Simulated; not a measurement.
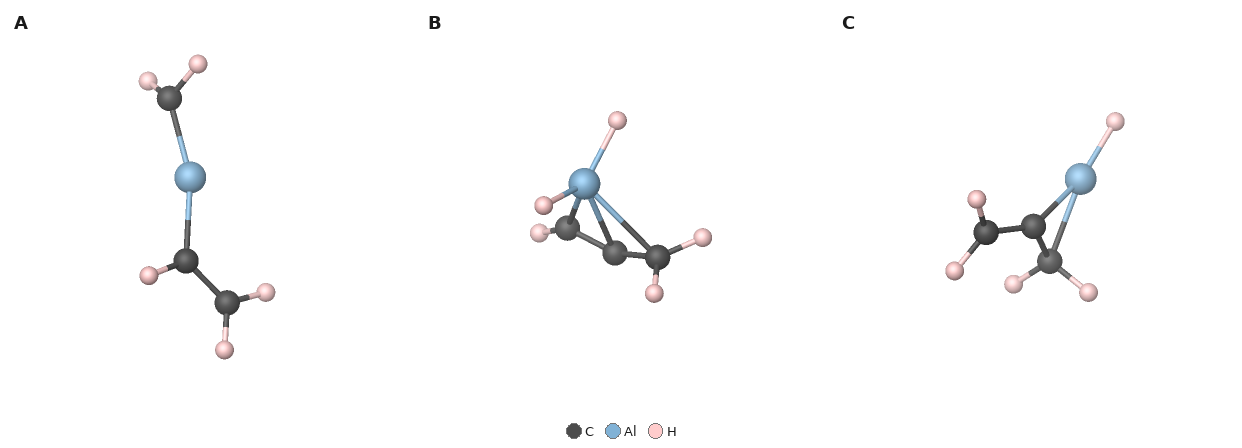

3 stationary structures of one formula. Geometries: PBE-D4/def2-SVP. Electronic energies: PBE-D4/def2-SVP, without zero-point energy. No frequency run is at hand to confirm each as a minimum. Each is one conformer, not always the lowest.

> Which is lowest in energy, and by how much?

B is lowest; C lies 0.750 eV above it, A lies 1.016 eV above it.

Time and hardware: 3 timed runs behind this (inputs of 9 atoms) took 16 to 37 s of wall time each, on 2 threads of Arm Neoverse V2. The hosts were shared, so the times are rough. The program was a development build.
